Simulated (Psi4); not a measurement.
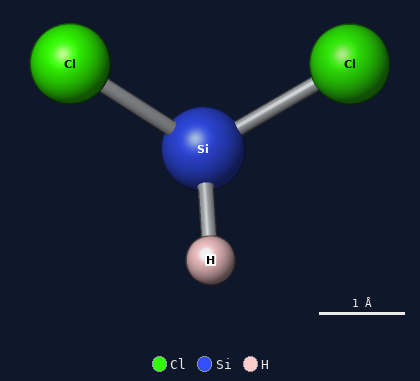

Figure 1. The structure (ball-and-stick view, seen on its broad side).

Single-point calculation, with input and output: SiHCl₂ (charge +1)

System: SiHCl₂, charge +1.
Method: wB97X-V/cc-pVTZ, RKS (Psi4 1.11).

The geometry is that of the parent species in another charge or spin state. The geometry comes from this level: PBE0-D4/def2-TZVP.

The program's output
```
Psi4 1.11 release

   => Loading Basis Set <=

    Name: CC-PVTZ
    Role: ORBITAL
    Keyword: BASIS

         ---------------------------------------------------------
                                   SCF
                              RKS Reference
                        1 Threads,   1525 MiB Core
         ---------------------------------------------------------

  ==> Geometry <==

    Molecular point group: c1
    Full point group: C1

    Geometry (in Bohr), charge = 1, multiplicity = 1:

       Center              X                  Y                   Z               Mass
    ------------   -----------------  -----------------  -----------------  -----------------
         CL          -2.302799423630     0.616533259746     2.195496962988    34.968852682000
         SI           1.163336236370    -0.502184600254     0.892719762988    27.976926534650
         CL           1.282955896370    -0.251040000254    -2.965534057012    34.968852682000
         H            3.091990716370     1.258851169746     1.936604482988     1.007825032230

  Running in c1 symmetry.

  Rotational constants: A =      0.53220  B =      0.08494  C =      0.07416 [cm^-1]
  Rotational constants: A =  15954.95698  B =   2546.31484  C =   2223.34049 [MHz]
  Nuclear repulsion =  179.837223329013995

  Charge       = 1
  Multiplicity = 1
  Electrons    = 48
  Nalpha       = 24
  Nbeta        = 24

  ==> Algorithm <==

  SCF Algorithm Type is PK.
  DIIS enabled.
  MOM disabled.
  Fractional occupation disabled.
  Guess Type is SAD.
  Energy threshold   = 1.00e-09
  Density threshold  = 1.00e-08
  Integral threshold = 1.00e-12

  ==> Primary Basis <==

  Basis Set: CC-PVTZ
    Blend: CC-PVTZ
    Number of shells: 42
    Number of basis functions: 116
    Number of Cartesian functions: 132
    Spherical Harmonics?: true
    Max angular momentum: 3

  ==> DFT Potential <==

   => LibXC <=

    Version 7.1.2

   => Composite Functional: WB97X-V <=

    wB97X-V Hyb-GGA Exchange-Correlation Functional

    Deriv               =              1
    GGA                 =           TRUE
    Meta                =          FALSE

    Exchange Hybrid     =           TRUE
    MP2 Hybrid          =          FALSE

   => Exchange-Correlation Functionals <=

    1.0000   wB97X-V range-separated functional

   => Exact (HF) Exchange <=

    0.8330            HF,LR [omega = 0.3000]
    0.1670               HF

   => LibXC Density Thresholds  <==

    XC_HYB_GGA_XC_WB97X_V:  1.00E-14

   => VV10 Non-Local Parameters <=

    VV10 B              =     6.0000E+00
    VV10 C              =     1.0000E-02

   => Molecular Quadrature <=

    Radial Scheme          =       TREUTLER
    Pruning Scheme         =           NONE
    Nuclear Scheme         =       TREUTLER

    Blocking Scheme        =         OCTREE
    BS radius alpha        =              1
    Pruning alpha          =              1
    Radial Points          =             99
    Spherical Points       =            590
    Total Points           =         219536
    Total Blocks           =           1690
    Max Points             =            256
    Max Functions          =            116
    Weights Tolerance      =       1.00E-15

  ==> Integral Setup <==

  Using in-core PK algorithm.
   Calculation information:
      Number of atoms:                   4
      Number of AO shells:              42
      Number of primitives:            188
      Number of atomic orbitals:       132
      Number of basis functions:       116

      Integral cutoff                 1.00e-12
      Number of threads:                 1

  Performing in-core PK
  Using 69084873 doubles for integral storage.
  We computed 400790 shell quartets total.
  Whereas there are 408156 unique shell quartets.

  Computing range-separated integrals for PK
  We computed 400790 wK shell quartets total.
  Whereas there are 408156 wK unique shell quartets.

  ==> DiskJK: Disk-Based J/K Matrices <==

    J tasked:                  Yes
    K tasked:                  Yes
    wK tasked:                 Yes
    Omega:               3.000E-01
    Memory [MiB]:             1029
    Schwarz Cutoff:          1E-12

  Cached 16.7% of DFT collocation blocks in 0.102 [GiB].

  Minimum eigenvalue in the overlap matrix is 3.6311776448E-03.
  Reciprocal condition number of the overlap matrix is 8.1040399582E-04.
    Using symmetric orthogonalization.

  ==> Pre-Iterations <==

  SCF Guess: Superposition of Atomic Densities via on-the-fly atomic UHF (no occupation information).

   -------------------------
    Irrep   Nso     Nmo
   -------------------------
     A        116     116
   -------------------------
    Total     116     116
   -------------------------

  ==> Iterations <==

                        Total Energy        Delta E     RMS |[F,P]|

   @RKS iter SAD: -1210.13840760075959   -1.21014e+03   0.00000e+00
   @RKS iter   1: -1210.01679540098803    1.21612e-01   2.71167e-03 DIIS/ADIIS
   @RKS iter   2: -1210.04084575998968   -2.40504e-02   2.27295e-03 DIIS/ADIIS
   @RKS iter   3: -1210.07751521703085   -3.66695e-02   2.74641e-04 DIIS/ADIIS
   @RKS iter   4: -1210.07806615521190   -5.50938e-04   4.89412e-05 DIIS
   @RKS iter   5: -1210.07811223028420   -4.60751e-05   1.12726e-05 DIIS
   @RKS iter   6: -1210.07811483527826   -2.60499e-06   3.12650e-06 DIIS
   @RKS iter   7: -1210.07811507377437   -2.38496e-07   1.02971e-06 DIIS
   @RKS iter   8: -1210.07811509498606   -2.12117e-08   3.03631e-07 DIIS
   @RKS iter   9: -1210.07811509879025   -3.80419e-09   8.69763e-08 DIIS
   @RKS iter  10: -1210.07811509915746   -3.67208e-10   2.44016e-08 DIIS
   @RKS iter  11: -1210.07811509917769   -2.02363e-11   5.77320e-09 DIIS
  Energy and wave function converged.

  ==> Post-Iterations <==

   Electrons on quadrature grid:
      Ntotal   =   48.0000004958 ; deviation = 4.958e-07

    Orbital Energies [Eh]
    ---------------------

    Doubly Occupied:

       1A   -101.801115     2A   -101.801108     3A    -66.537684
       4A     -9.815295     5A     -9.815285     6A     -7.569978
       7A     -7.569971     8A     -7.563847     9A     -7.563839
      10A     -7.562018    11A     -7.562010    12A     -5.762084
      13A     -4.117262    14A     -4.110813    15A     -4.108487
      16A     -1.214807    17A     -1.187009    18A     -0.892530
      19A     -0.754705    20A     -0.747999    21A     -0.704312
      22A     -0.667813    23A     -0.666094    24A     -0.655995

    Virtual:

      25A     -0.329267    26A     -0.139605    27A     -0.139018
      28A     -0.086874    29A      0.000657    30A      0.035944
      31A      0.045618    32A      0.055406    33A      0.071626
      34A      0.077234    35A      0.117481    36A      0.132166
      37A      0.169734    38A      0.228620    39A      0.240891
      40A      0.248434    41A      0.267818    42A      0.276189
      43A      0.296312    44A      0.304165    45A      0.340354
      46A      0.342516    47A      0.419170    48A      0.435738
      49A      0.462107    50A      0.468406    51A      0.480624
      52A      0.497303    53A      0.522080    54A      0.604967
      55A      0.719148    56A      0.748595    57A      0.770404
      58A      0.796310    59A      0.812296    60A      0.838491
      61A      0.862333    62A      0.916001    63A      0.970473
      64A      1.021289    65A      1.078308    66A      1.078585
      67A      1.092137    68A      1.159086    69A      1.175746
      70A      1.194389    71A      1.337750    72A      1.801613
      73A      1.805894    74A      1.809435    75A      1.810747
      76A      1.838772    77A      1.850845    78A      1.874202
      79A      1.879587    80A      1.882806    81A      1.895687
      82A      1.931912    83A      1.959873    84A      1.960509
      85A      1.962866    86A      1.967395    87A      1.981389
      88A      2.009829    89A      2.028136    90A      2.065079
      91A      2.076917    92A      2.101667    93A      2.114736
      94A      2.123592    95A      2.155995    96A      2.178446
      97A      2.222117    98A      2.309764    99A      2.344791
     100A      2.373707   101A      2.396873   102A      2.458058
     103A      2.468100   104A      2.838067   105A      3.166310
     106A      3.190800   107A      3.231186   108A      3.375116
     109A      3.431735   110A      3.706342   111A      3.801860
     112A      3.843939   113A      3.848297   114A      4.594338
     115A      4.765660   116A      4.906910

    Final Occupation by Irrep:
              A
    DOCC [    24 ]
    NA   [    24 ]
    NB   [    24 ]

  @RKS Final Energy: -1210.07811509917769

   => Energetics <=

    Nuclear Repulsion Energy =            179.8372233290139945
    One-Electron Energy =               -2018.4902244134630109
    Two-Electron Energy =                 686.8114950065340736
    DFT Exchange-Correlation Energy =     -58.4371829510594267
    Empirical Dispersion Energy =           0.0000000000000000
    VV10 Nonlocal Energy =                  0.2005739297964884
    Total Energy =                      -1210.0781150991776940

Computation Completed

Properties will be evaluated at   0.000000,   0.000000,   0.000000 [a0]

Properties computed using the SCF density matrix

 Multipole Moments:

 ------------------------------------------------------------------------------------
     Multipole            Electronic (a.u.)      Nuclear  (a.u.)        Total (a.u.)
 ------------------------------------------------------------------------------------

 L = 1.  Multiply by 2.5417464519 to convert [e a0] to [Debye]
 Dipole X            :         -0.9950683            2.0413581            1.0462897
 Dipole Y            :         -0.9920610            0.4416522           -0.5504089
 Dipole Z            :         -0.5244668            1.3440506            0.8195837
 Magnitude           :                                                    1.4385373

 ------------------------------------------------------------------------------------

	total time  =         50 seconds =       0.83 minutes

    Psi4 run time: 0:00:50.26
```

File result.json
```
{
 "driver": "energy",
 "model": {
  "method": "wb97x-v",
  "basis": "cc-pVTZ"
 },
 "success": true,
 "return_result": -1210.0781150991777,
 "properties": {
  "calcinfo_nbasis": 116,
  "calcinfo_nmo": 116,
  "calcinfo_nalpha": 24,
  "calcinfo_nbeta": 24,
  "calcinfo_natom": 4,
  "nuclear_repulsion_energy": 179.837223329014,
  "return_energy": -1210.0781150991777,
  "scf_one_electron_energy": -2018.490224413463,
  "scf_two_electron_energy": 686.8114950065341,
  "scf_vv10_energy": 0.20057392979648841,
  "scf_xc_energy": -58.43718295105943,
  "scf_dipole_moment": [1.04628974835282, -0.5504088696228782, 0.8195837186312525],
  "scf_total_energy": -1210.0781150991777,
  "scf_iterations": 11
 }
}
```

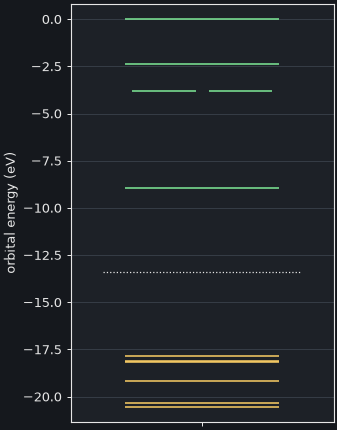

Figure 2. Orbital energies near the frontier; the dotted line parts filled from empty levels, and levels within 0.02 eV of each other stand side by side. Highest filled −17.85 eV, lowest empty −8.96 eV, 8.89 eV apart.

This output came from the following input.

Input (job.json)
```
{
  "schema_name": "qcschema_input",
  "schema_version": 1,
  "molecule": {
    "schema_name": "qcschema_molecule",
    "schema_version": 2,
    "symbols": ["Cl", "Si", "Cl", "H"],
    "geometry": [-3.11162304, 0.3359933, 1.68072242, 0.35451262, -0.78272456, 0.37794522, 0.47413228, -0.53157996, -3.4803086, 2.2831671, 0.97831121, 1.42182994],
    "molecular_charge": 1,
    "molecular_multiplicity": 1,
    "fix_symmetry": "c1"
  },
  "driver": "energy",
  "model": {
    "method": "wb97x-v",
    "basis": "cc-pVTZ"
  },
  "keywords": {
    "reference": "rks",
    "puream": true,
    "e_convergence": 1e-09,
    "d_convergence": 1e-08,
    "scf_type": "pk",
    "dft_radial_points": 99,
    "dft_spherical_points": 590
  }
}
```

Run as:
```bash
psi4 --qcschema job.json -n 1 --memory 1600MB
```

Key numbers

| quantity | value |
| --- | --- |
| outcome | converged |
| total energy | −1210.078115 hartree |
| basis functions | 116 |
| HOMO | −17.85 eV |
| LUMO | −8.96 eV |
| hardware | 1 thread of Intel Xeon (Granite Rapids), 64 GiB of memory available, shared host |
| wall time | 51 s |
| peak memory | 1 GiB |
